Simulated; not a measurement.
# Pt wire along [110], 14 atoms a period: bands by functional and under strain

Aim: is the Pt wire along [110], 14 atoms a period a metal or a semiconductor?

Calculated with an electronic-structure code; DFT PBE, plane waves, PAW; relaxation of a wire's period, in the first sound run; inputs show where later runs differ.

## (1) Starting point

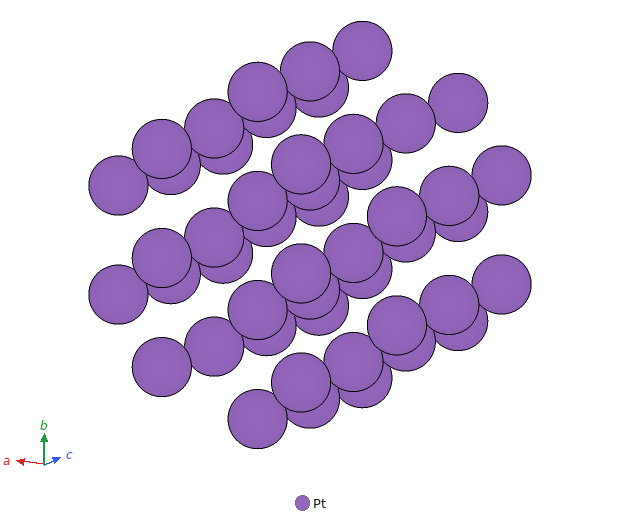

Start, viewed at a slant to the c axis; platinum purple. 1×1×3 cells are drawn. Some periodic images of atoms are drawn too.

The cell holds 14 atoms: 14 Pt. Cell: a = 14.740 Å, b = 15.222 Å, c = 2.807 Å, α = 90.0°, β = 90.0°, γ = 90.0°. Vacuum lies along a and b. The structure's axis is c.

## (2) Relaxation of atoms and period

Band widths follow the bond lengths, so the wire is relaxed first. The atoms and the third cell vector are free; the box across stays fixed as vacuum. Moments are seeded so that a magnetic state can form if it lies lower. A Fermi-Dirac smearing is set since the result may be a metal. The pressure printed is a third of the stress's trace over the whole box, vacuum included; only the stress along the axis is relaxed.

File input.yaml:

```yaml
crystal:
  lattice:
    - [14.74, 0.0, 0.0]
    - [0.0, 15.222, 0.0]
    - [0.0, 0.0, 2.8072139213]
  atoms:
    - { symbol: Pt, position: [0.365332429, 0.684406438, 0.0], spin: 0.48 }
    - { symbol: Pt, position: [0.365332429, 0.499988233, 0.0], spin: 0.48 }
    - { symbol: Pt, position: [0.634667571, 0.684406438, 0.0], spin: 0.48 }
    - { symbol: Pt, position: [0.634667571, 0.499988233, 0.0], spin: 0.48 }
    - { symbol: Pt, position: [0.230664858, 0.40777913, 0.5], spin: 0.48 }
    - { symbol: Pt, position: [0.230664858, 0.592197336, 0.5], spin: 0.48 }
    - { symbol: Pt, position: [0.5, 0.223360925, 0.5], spin: 0.48 }
    - { symbol: Pt, position: [0.5, 0.40777913, 0.5], spin: 0.48 }
    - { symbol: Pt, position: [0.5, 0.592197336, 0.5], spin: 0.48 }
    - { symbol: Pt, position: [0.5, 0.776615541, 0.5], spin: 0.48 }
    - { symbol: Pt, position: [0.769335142, 0.40777913, 0.5], spin: 0.48 }
    - { symbol: Pt, position: [0.769335142, 0.592197336, 0.5], spin: 0.48 }
    - { symbol: Pt, position: [0.365332429, 0.315570028, 0.0], spin: 0.48 }
    - { symbol: Pt, position: [0.634667571, 0.315570028, 0.0], spin: 0.48 }
magnetization:
  spin_polarized: true
kpoints:
  mp_grid: { grid: [1, 1, 29] }
scf:
  occupations: { method: fermi_dirac, width: 0.05 }
hamiltonian:
  xc: pbe
relax:
  cell: { fix: [a, b, alpha, beta, gamma] }
  max_steps: 60
```

On the command line:

```console
$ dft run input.yaml --threads 4 --pin off --max-ram 16384MiB --backend cpu --events-out ev --progress --plain --runs-dir out
```

Numbers of over 12 decimals in the logs are rounded to 6 here.

Log:

```text
Engine: dft, aarch64-unknown-linux-gnu
Pseudopotentials: kind: paw
Pseudopotential: Pt, paw, valence charge 18, recommended cutoff 420 eV (normal), Pt.paw
Functional definition: PBE
  parameter kappa = 0.804
  parameter beta = 0.066725
  exchange = pbe_x(kappa = kappa, mu = beta*pi^2/3)
  correlation = pbe_c(beta = beta)
Crystal: 14 atoms, lattice volume = 629.861 Å³
Basis set: ecut = 420 eV, 12363 PW (Γ), exchange–correlation on 200×216×40 points (8 copies of the dense FFT grid, shifted against one another)
Bands: 156, of which v1, the nominal top of the filled ones, is band 126 counted from 1 (125 counted from 0)
Symmetry: 8 space group operations
Space group: Pmmm (ITA 47), of the structure as read, at distance tolerance 8.6e-5 Å
Magnetic group: BNS 47.249 (UNI 347), of the structure as read, at distance tolerance 8.6e-5 Å
k-points: 15 of 29
Non-local potential: Pt, projectors of the file, l = 0: 3, l = 1: 2, l = 2: 2, l = 3: 1
PAW form: soft (Blöchl's): semilocal exchange-correlation on the pseudo side does not see the compensation charge
PAW one-centre angular grid: Pt, 590 points (default); XC on 64 Gauss nodes
Initial density: superposition of atomic densities (neutral atoms: chi_scale 0, normalization atom)
Starting moments: Σ|m| = 6.72 μB on 14 of 14 sites
Initial wavefunctions: pseudopotential atomic-orbital guess
Functional: x = pbe(κ = 0.804, μ = 0.219515), c = pbe(β = 0.066725)
SCF iter   1: F=—  HF=-175312.645711 eV  |F-HF|=—  |Δ(HF+E_count)|=         —  Δρ=2.13e-2 (↑1.99e-2 ↓2.13e-2)  dr2=1.07e1  dr2_m=5.40e-2  M=5.243 μB ∫|m|=5.270 μB  β_m=0.30  ethr=3.10e-3  ⟨swp⟩=6.7  Hψ=17553  notcnv=0  defer=201
Mixer restart at iter 1: flushing history
preconditioner: auto → LDOS  [metal: Δε(μ)=0.010 eV  Ē_g=7.065 eV  σ=0.050 eV  W_gap=0.05  n_scr=114 (ndim 8)  ℏωp=17.5 eV  f_vac=0.555  D(μ)=28.47/eV (n_scr^D=266)]
spin=Collinear: LDOS preconditioning applied to the charge; magnetization (m = ρ↑ − ρ↓) channel mixes plain (no charge-response kernel on spin).
SCF iter   2: F=—  HF=-175310.984270 eV  |F-HF|=—  |Δ(HF+E_count)|=    1.66e0  Δρ=1.21e-2 (↑1.10e-2 ↓1.21e-2)  dr2=2.82e0  dr2_m=3.45e-2  M=5.072 μB ∫|m|=5.137 μB  β_m=0.43  ethr=3.10e-3  ⟨swp⟩=2.0  Hψ=7732  notcnv=0  defer=502
SCF iter   3: F=—  HF=-175311.525901 eV  |F-HF|=—  |Δ(HF+E_count)|=   5.42e-1  Δρ=4.28e-3 (↑3.89e-3 ↓4.28e-3)  dr2=2.06e-1  dr2_m=1.27e-2  M=4.711 μB ∫|m|=4.845 μB  β_m=0.57  ethr=1.12e-3  ⟨swp⟩=2.0  Hψ=7148  notcnv=0  defer=502
SCF iter   4: F=—  HF=-175311.841763 eV  |F-HF|=—  |Δ(HF+E_count)|=         —  Δρ=6.59e-3 (↑6.59e-3 ↓6.09e-3)  dr2=2.52e-2  dr2_m=2.20e-1  M=2.240 μB ∫|m|=2.417 μB  β_m=1.00  ethr=8.16e-5  ⟨swp⟩=2.1  Hψ=7706  notcnv=0  defer=501  κ⁻¹=1.3e-2(r=2)
SCF iter   5: F=—  HF=-175311.824497 eV  |F-HF|=—  |Δ(HF+E_count)|=   1.73e-2  Δρ=1.80e-3 (↑1.80e-3 ↓1.29e-3)  dr2=2.38e-2  dr2_m=1.23e-2  M=1.682 μB ∫|m|=1.793 μB  β_m=0.57  ethr=1.98e-5  ⟨swp⟩=2.5  Hψ=8603  notcnv=0  defer=501
SCF iter   6: F=—  HF=-175311.823468 eV  |F-HF|=—  |Δ(HF+E_count)|=   1.03e-3  Δρ=1.25e-3 (↑1.25e-3 ↓1.25e-3)  dr2=3.90e-3  dr2_m=8.65e-3  M=1.457 μB ∫|m|=1.552 μB  β_m=0.67  ethr=9.45e-6  ⟨swp⟩=2.3  Hψ=8310  notcnv=0  defer=501
SCF iter   7: F=—  HF=-175311.824342 eV  |F-HF|=—  |Δ(HF+E_count)|=   8.73e-4  Δρ=1.02e-3 (↑1.02e-3 ↓1.02e-3)  dr2=2.43e-3  dr2_m=5.76e-3  M=1.227 μB ∫|m|=1.305 μB  β_m=0.23  ethr=1.55e-6  ⟨swp⟩=2.9  Hψ=9340  notcnv=0  defer=501
SCF iter   8: F=—  HF=-175311.824399 eV  |F-HF|=—  |Δ(HF+E_count)|=   5.76e-5  Δρ=8.10e-4 (↑8.10e-4 ↓7.99e-4)  dr2=1.17e-4  dr2_m=3.71e-3  M=1.024 μB ∫|m|=1.086 μB  β_m=0.39  ethr=9.64e-7  ⟨swp⟩=2.2  Hψ=7696  notcnv=0  defer=501
SCF iter   9: F=—  HF=-175311.825219 eV  |F-HF|=—  |Δ(HF+E_count)|=   8.20e-4  Δρ=4.35e-4 (↑4.19e-4 ↓4.35e-4)  dr2=4.48e-5  dr2_m=1.05e-3  M=0.557 μB ∫|m|=0.586 μB  β_m=0.63  ethr=4.64e-8  ⟨swp⟩=3.0  Hψ=10773  notcnv=0  defer=501
SCF iter  10: F=—  HF=-175311.825495 eV  |F-HF|=—  |Δ(HF+E_count)|=   2.76e-4  Δρ=1.44e-4 (↑1.27e-4 ↓1.44e-4)  dr2=4.22e-5  dr2_m=8.71e-5  M=0.097 μB ∫|m|=0.099 μB  β_m=0.81  ethr=1.78e-8  ⟨swp⟩=4.0  Hψ=13489  notcnv=0  defer=501
SCF iter  11: F=—  HF=-175311.825338 eV  |F-HF|=—  |Δ(HF+E_count)|=   1.57e-4  Δρ=3.98e-5 (↑3.24e-5 ↓3.98e-5)  dr2=2.83e-5  dr2_m=2.25e-6  M=-0.012 μB ∫|m|=0.013 μB  β_m=0.74  ethr=1.67e-8  ⟨swp⟩=3.0  Hψ=10017  notcnv=0  defer=501
SCF iter  12: F=—  HF=-175311.825337 eV  |F-HF|=—  |Δ(HF+E_count)|=   1.19e-6  Δρ=1.28e-5 (↑1.28e-5 ↓1.17e-5)  dr2=1.91e-6  dr2_m=4.85e-7  M=0.006 μB ∫|m|=0.007 μB  β_m=0.76  ethr=1.12e-8  ⟨swp⟩=2.0  Hψ=6817  notcnv=0  defer=501
SCF iter  13: F=—  HF=-175311.825337 eV  |F-HF|=—  |Δ(HF+E_count)|=   5.82e-7  Δρ=6.21e-6 (↑6.21e-6 ↓5.91e-6)  dr2=3.61e-7  dr2_m=1.59e-7  M=0.006 μB ∫|m|=0.006 μB  β_m=0.73  ethr=7.57e-10  ⟨swp⟩=3.2  Hψ=9339  notcnv=0  defer=501
SCF iter  14: F=—  HF=-175311.825337 eV  |F-HF|=—  |Δ(HF+E_count)|=   9.19e-8  Δρ=2.84e-6 (↑2.84e-6 ↓2.77e-6)  dr2=5.01e-8  dr2_m=4.07e-8  M=0.003 μB ∫|m|=0.003 μB  β_m=0.77  ethr=1.43e-10  ⟨swp⟩=2.2  Hψ=8541  notcnv=0  defer=501
SCF iter  15: F=—  HF=-175311.825337 eV  |F-HF|=—  |Δ(HF+E_count)|=   3.23e-8  Δρ=1.17e-6 (↑1.00e-6 ↓1.17e-6)  dr2=8.23e-9  dr2_m=5.83e-9  M=0.001 μB ∫|m|=0.001 μB  β_m=0.88  ethr=1.99e-11  ⟨swp⟩=2.7  Hψ=9687  notcnv=0  defer=501
SCF iter  16: F=—  HF=-175311.825337 eV  |F-HF|=—  |Δ(HF+E_count)|=   7.19e-9  Δρ=5.00e-7 (↑5.00e-7 ↓4.64e-7)  dr2=9.21e-9  dr2_m=5.31e-10  M=-0.000 μB ∫|m|=0.000 μB  β_m=0.72  ethr=3.26e-12  ⟨swp⟩=3.0  Hψ=10280  notcnv=0  defer=501
SCF iter  17: F=-175311.825337 eV  HF=-175311.825337 eV  |F-HF|=4.37e-10  |Δ(HF+E_count)|=   1.92e-9  Δρ=1.73e-7 (↑1.73e-7 ↓1.52e-7)  dr2=7.01e-10  dr2_m=7.09e-11  M=-0.000 μB ∫|m|=0.000 μB  ethr=3.26e-12  ⟨swp⟩=1.0  Hψ=12890  notcnv=0
WARN: the starting moments were not kept: the SCF closed with an absolute magnetisation of 1.9e-4 μB, where they sum to 6.72 μB in size (14 sites). That is at most 0.1 of that sum. Measured as dr2_m measures the in/out step, that magnetisation stands 1.7e-9 eV from none, at or under the dr2_threshold of 1.0e-7 eV: it is no larger than a step whose dr2_m would equal this threshold. The system may hold no moment; this  [...]
SCF 1 converged in 17 iterations: F = -175311.825337 eV  dr2 = 7.01e-10
  greatest PAW one-centre occupation: 1.000 electrons in one spin orbital (limit 2), on the Pt atom at site 8 (counted from 0), in its partial waves of l = 0
[...]
iter 1 solved again at ethr=9.80e-7 eV; its pass at ethr=3.10e-3 eV (dr2=2.47e-3 eV) is discarded
SCF iter   1: F=—  HF=-175313.000156 eV  |F-HF|=—  |Δ(HF+E_count)|=         —  Δρ=5.36e-5 (↑5.36e-5 ↓5.36e-5)  dr2=2.06e-5  dr2_m=1.13e-10  M=0.000 μB ∫|m|=0.000 μB  β_m=0.65  ethr=9.80e-7  ⟨swp⟩=4.3  Hψ=34512  notcnv=0
preconditioner: auto → LDOS  [metal: Δε(μ)=0.007 eV  Ē_g=7.441 eV  σ=0.050 eV  W_gap=0.03  n_scr=46 (ndim 8)  ℏωp=17.9 eV  f_vac=0.558  D(μ)=22.54/eV (n_scr^D=162)]
spin=Collinear: LDOS preconditioning applied to the charge; magnetization (m = ρ↑ − ρ↓) channel mixes plain (no charge-response kernel on spin).
SCF iter   2: F=—  HF=-175313.000286 eV  |F-HF|=—  |Δ(HF+E_count)|=   1.30e-4  Δρ=1.78e-5 (↑1.78e-5 ↓1.78e-5)  dr2=2.16e-6  dr2_m=8.64e-11  M=0.000 μB ∫|m|=0.000 μB  β_m=0.51  ethr=8.16e-9  ⟨swp⟩=3.0  Hψ=9095  notcnv=0
SCF iter   3: F=—  HF=-175313.000289 eV  |F-HF|=—  |Δ(HF+E_count)|=   2.47e-6  Δρ=8.19e-6 (↑8.19e-6 ↓8.19e-6)  dr2=4.17e-7  dr2_m=5.25e-11  M=0.000 μB ∫|m|=0.000 μB  β_m=0.58  ethr=8.58e-10  ⟨swp⟩=2.5  Hψ=7712  notcnv=0
SCF iter   4: F=—  HF=-175313.000290 eV  |F-HF|=—  |Δ(HF+E_count)|=   9.78e-7  Δρ=1.40e-6 (↑1.40e-6 ↓1.40e-6)  dr2=8.60e-8  dr2_m=2.14e-11  M=0.000 μB ∫|m|=0.000 μB  β_m=0.57  ethr=1.65e-10  ⟨swp⟩=2.0  Hψ=6687  notcnv=0
SCF iter   5: F=—  HF=-175313.000290 eV  |F-HF|=—  |Δ(HF+E_count)|=   6.20e-8  Δρ=7.88e-7 (↑7.69e-7 ↓7.88e-7)  dr2=1.16e-8  dr2_m=1.22e-11  M=0.000 μB ∫|m|=0.000 μB  β_m=0.72  ethr=3.41e-11  ⟨swp⟩=2.0  Hψ=6668  notcnv=0
SCF iter   6: F=—  HF=-175313.000290 eV  |F-HF|=—  |Δ(HF+E_count)|=   2.40e-8  Δρ=2.48e-7 (↑2.27e-7 ↓2.48e-7)  dr2=3.44e-9  dr2_m=4.37e-12  M=0.000 μB ∫|m|=0.000 μB  β_m=0.64  ethr=4.61e-12  ⟨swp⟩=2.7  Hψ=8984  notcnv=0
SCF iter   7: F=—  HF=-175313.000290 eV  |F-HF|=—  |Δ(HF+E_count)|=  5.82e-11  Δρ=8.85e-8 (↑8.06e-8 ↓8.85e-8)  dr2=3.21e-10  dr2_m=1.88e-12  M=0.000 μB ∫|m|=0.000 μB  β_m=0.63  ethr=1.36e-12  ⟨swp⟩=2.0  Hψ=6800  notcnv=0
SCF iter   8: F=—  HF=-175313.000290 eV  |F-HF|=—  |Δ(HF+E_count)|=  2.91e-11  Δρ=3.04e-8 (↑3.04e-8 ↓3.04e-8)  dr2=1.44e-11  dr2_m=6.21e-13  M=0.000 μB ∫|m|=0.000 μB  β_m=0.65  ethr=1.00e-12  ⟨swp⟩=1.4  Hψ=5029  notcnv=0
SCF iter   9: F=-175313.000290 eV  HF=-175313.000290 eV  |F-HF|=1.46e-10  |Δ(HF+E_count)|=    0.00e0  Δρ=1.22e-8 (↑1.02e-8 ↓1.22e-8)  dr2=2.65e-12  dr2_m=6.82e-14  M=0.000 μB ∫|m|=0.000 μB  ethr=1.00e-12  ⟨swp⟩=2.2  Hψ=11921  notcnv=0
the starting moments were not kept: the SCF closed with an absolute magnetisation of 3.6e-6 μB, where they sum to 6.72 μB in size (14 sites). That is at most 0.1 of that sum. Measured as dr2_m measures the in/out step, that magnetisation stands 6.2e-13 eV from none, at or under the dr2_threshold of 1.4e-10 eV: it is no larger than a step whose dr2_m would equal this threshold.
SCF 7 converged in 9 iterations: F = -175313.000290 eV  dr2 = 2.65e-12
relax step   7: F+E_penalty+E_count = -175313.00028959 eV  Δ(F+E_penalty+E_count) = +5.664e-3 eV  max|allowed force component| = 3.900e-3 eV/Å  Δτ_max = 0.0000 Å  P = -0.005 GPa  Ω = 603.458 Å³  fix = [a, b, alpha, beta, gamma]  reactions: a -0.012, b -0.020 GPa  stress off target by 1.76e-2 GPa on what of the cell is left free  SCF on the basis re-selected at this cell (its energy is not comparable with the rows above)  (9 SCF iters)
basis re-selected at this cell: Δ(F+E_penalty+E_count) = +5.664e-3 eV, ΔP = +0.008 GPa vs the last step (what re-selecting the basis moved, of the pressure what is left beyond the Pulay correction that the steps carried, after the strain that the cell walked since its last selection, with what the two solves' SCF thresholds leave and, on support functions, any second-order correction that the steps lacked; it is no measure of the basis error at this ecutwfc). The dense FFT grid was sized anew with the basis: this SCF ran on 100×108×18 points, the steps before it on 100×108×20, so part of this shift can come from that change (see relax.cell in the input reference). [rest of the remark cut]
SCF converged after 9 iterations
Magnetization: 0.0000 μB (126.0000 up, 126.0000 down)
Absolute magnetization: 0.0000 μB (∫|ρ↑−ρ↓|, with the PAW one-centre terms)
Spin contamination: 0.0000 ħ² per cell (⟨S²⟩ above its minimum at these occupations)
Per-site moments (μB) at R_I (Å): [(1.5155713962068635e-7, 1.109436), (4.472609268091248e-7, 1.109436), (1.5155713955813932e-7, 1.109436), (4.4726092687628366e-7, 1.109436), (1.9341771157610427e-7, 1.109436), (1.934177117437759e-7, 1.109436), (8.306655601500769e-8, 1.101803), (3.7695018242833654e-7, 1.101803), (3.7695018273498835e-7, 1.101803), (8.306655643177419e-8, 1.101803), (1.9341771150184534e-7, 1.109436), (1.934177115481324e-7, 1.109436), (1.5155713935503673e-7, 1.109436), (1.515571392332054e-7, 1.109436)]
Free energy (F): -175313.000290 eV
Harris-Foulkes:  -175313.000290 eV  (|F-HF|=1.46e-10)
Internal energy: -175312.817137 eV  (E = F + TS)
E sigma→0 (E₀):  -175312.908713 eV
Entropy (-TS):   -0.183152 eV (-13.082 meV/atom)
Fermi energy:    4.528461 eV
--- Per-component energies (eV) ---
  E_band       = -6422.988232
  E_kinetic    = 8919.350757
  E_local      = -176087.558763  (includes V_loc(G=0)·N_el)
  E_nonlocal   = 2805.417665
  E_hartree    = 83104.002597
  E_xc         = -3652.749230
  E_vxc        = -4222.180139  (∫ρ·V_xc dr)
  E_paw        = -132359.662547  (= ΣΔE_a)
  E_vpaw       = -4046.025280  (= ΣTr[D̂ρ^β])
  E_aug_tail   = 0.002609  (compensation charges beyond the density's cutoff)
  E_ewald      = 41958.379775
  E_smearing   = -0.183152  (= −TS)
  E_closure    = -0.000000  (closes the sum)
  Σ components = -175313.000290   (vs F -175313.000290, Δ=0.00e0)
--- Forces (eV/Å), atoms counted from 1 ---
  atom   1  Pt    -0.00035398     0.00066568     0.00000000
  atom   2  Pt    -0.00390015     0.00000000     0.00000000
  atom   3  Pt     0.00035398     0.00066568     0.00000000
  atom   4  Pt     0.00390015     0.00000000     0.00000000
  atom   5  Pt    -0.00271445     0.00010566     0.00000000
  atom   6  Pt    -0.00271445    -0.00010566     0.00000000
  atom   7  Pt     0.00000000    -0.00183783     0.00000000
  atom   8  Pt     0.00000000     0.00027546     0.00000000
  atom   9  Pt     0.00000000    -0.00027546     0.00000000
  atom  10  Pt     0.00000000     0.00183783     0.00000000
  atom  11  Pt     0.00271445     0.00010566     0.00000000
  atom  12  Pt     0.00271445    -0.00010566     0.00000000
  atom  13  Pt    -0.00035398    -0.00066568     0.00000000
  atom  14  Pt     0.00035398    -0.00066568     0.00000000
  max |Σ_I F_I| component: 1.08e-19 eV/Å
--- Stress (GPa, compression-positive) ---
       -0.012423       0.000000       0.000000
        0.000000      -0.020312       0.000000
        0.000000       0.000000       0.017607
  P = ⅓ Tr σ = -0.0050 GPa (-0.050 kbar)
--- Relaxed structure (6 steps of the walk, 6 accepted, 1 SCFs on fresh bases) ---
  F+E_penalty+E_count = -175313.00028959 eV   max|allowed force component| = 3.900e-3 eV/Å   (the final SCF, on the basis selected at the relaxed cell)
  cell:  # Å, volume = 603.4584 Å³
    - [14.74, 0.0, 0.0]
    - [0.0, 15.222, 0.0]
    - [0.0, 0.0, 2.689541]
  atoms:
    - { symbol: Pt, position: [0.359477, 0.693704, 0.0] }
    - { symbol: Pt, position: [0.366156, 0.499988, 0.0] }
    - { symbol: Pt, position: [0.640523, 0.693704, 0.0] }
    - { symbol: Pt, position: [0.633844, 0.499988, 0.0] }
    - { symbol: Pt, position: [0.238981, 0.406959, 0.500000] }
    - { symbol: Pt, position: [0.238981, 0.593017, 0.500000] }
    - { symbol: Pt, position: [0.5, 0.234511, 0.500000] }
    - { symbol: Pt, position: [0.5, 0.409983, 0.500000] }
    - { symbol: Pt, position: [0.5, 0.589994, 0.500000] }
    - { symbol: Pt, position: [0.5, 0.765466, 0.500000] }
    - { symbol: Pt, position: [0.761019, 0.406959, 0.500000] }
    - { symbol: Pt, position: [0.761019, 0.593017, 0.500000] }
    - { symbol: Pt, position: [0.359477, 0.306272, 0.0] }
    - { symbol: Pt, position: [0.640523, 0.306272, 0.0] }
```

Elapsed: 8 min, on 4 threads of Arm Neoverse V2, shared host; peak memory 3.2 GiB; 31 min of CPU time.

The steps of the relaxation:

```tsv
step	energy less that of the first step (eV)	largest force component (eV/Å)	pressure (GPa)	volume (Å³)
1	0.0000	1.1393	-4.20	629.86
2	-0.9248	0.6021	2.69	599.13
3	-1.1662	0.1387	-0.43	604.65
4	-1.1771	0.0782	-0.03	603.31
5	-1.1800	0.0234	0.04	603.26
6	-1.1806	0.0039	-0.01	603.46
7*	-1.1750	0.0039	-0.01	603.46
```

Relaxation steps marked * repeat the geometry before them on a plane-wave basis chosen anew for their cell, so energy and pressure can jump there.

The run keeps the 8 symmetry operations that it works with, so distortions that break them were not tested.

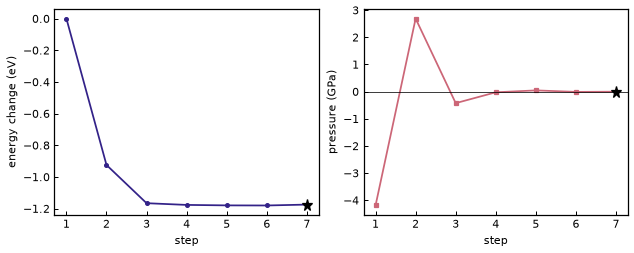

Energy and pressure along the relaxation. Stars mark steps on a basis chosen anew.

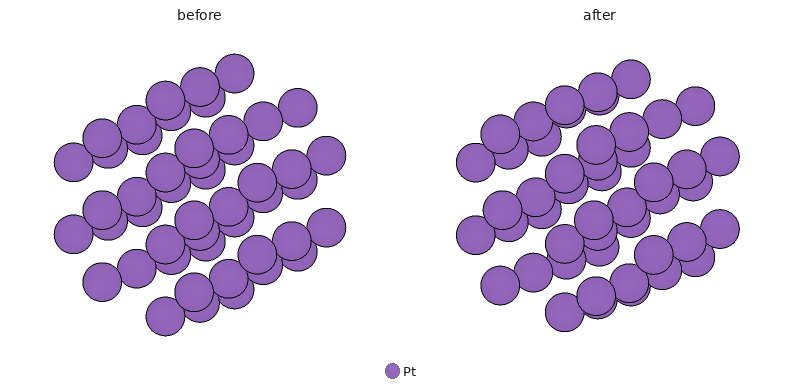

The structure before and after the relaxation, drawn at the same scale.

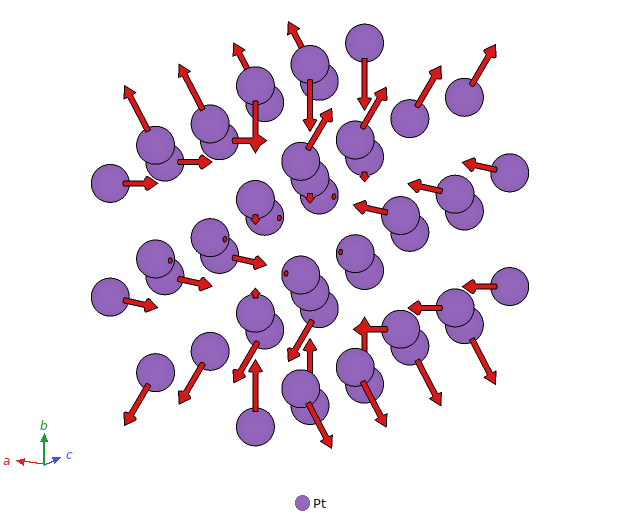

Displacements in the relaxation, exaggerated, measured against the changing cell; the longest in the cell stands for 0.17 Å. 1×1×3 cells are drawn. Some periodic images of atoms are drawn too.

```tsv
cell as run	before	after	change
c (Å)	2.807	2.690	-4.2 %
```

The atoms that moved most (Å, along periodic axes as changes of fractional coordinates times the final cell, across vacuum about the mean position):

```tsv
atom	dx	dy	dz	length
Pt7	0.000	0.170	0.000	0.170
Pt10	0.000	-0.170	0.000	0.170
Pt1	-0.086	0.142	0.000	0.166
Pt13	-0.086	-0.142	0.000	0.166
Pt3	0.086	0.142	0.000	0.166
Pt14	0.086	-0.142	0.000	0.166
Pt11	-0.123	-0.012	0.000	0.123
Pt12	-0.123	0.012	0.000	0.123
```

Numbers from this step:

```yaml
energy_at_zero_smearing: -175312.9087 eV
cell_length_along_the_wire: 2.690 Å
```

The cell's length comes to 2.690 Å with no moment.

(Continued in part 2 of 4.)

[Logs are printed without paths, hosts, clocks, repeated set-up lines and the standing remarks that a program may print on its own settings, such as how far it seeks lower states.]

[Hosts, paths, dates, database ids (printed as entryN), source tags and the programs' standing remarks are cut or masked in the printed files.]
